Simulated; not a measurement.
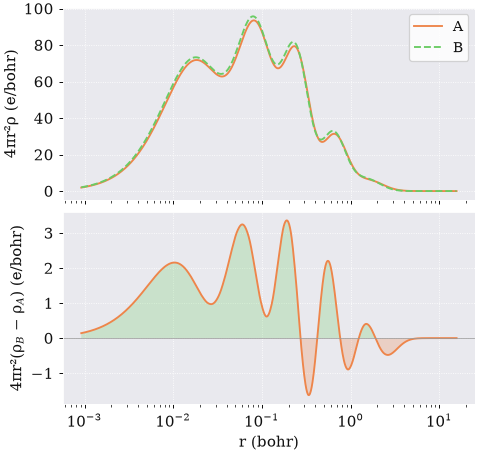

Two nuclei with the same 54 electrons, [Xe], were computed: Ba²⁺; Cs⁺. Method: scalar-relativistic Kohn-Sham, exchange-only LDA, spin-unpolarised, spherical densities, finite nucleus; computed with the in-house radial solver.

The plot shows both radial densities and the radial density of run B less that of run A; on the logarithmic r axis, areas aren't charges.

Question: Assign A and B and describe the change of the density.

Answer: A is Cs⁺; B is Ba²⁺. B holds 1.2 electrons more than A where the difference is positive (most at r = 0.19 bohr) and 1.2 electrons fewer where it is negative (most at r = 0.34 bohr), with no net change. The larger nuclear charge draws every shell in.

Timing: of two timed runs behind this, the shorter took 3.3 s of wall time and the longer 4.4 s, on one thread (processor not recorded).
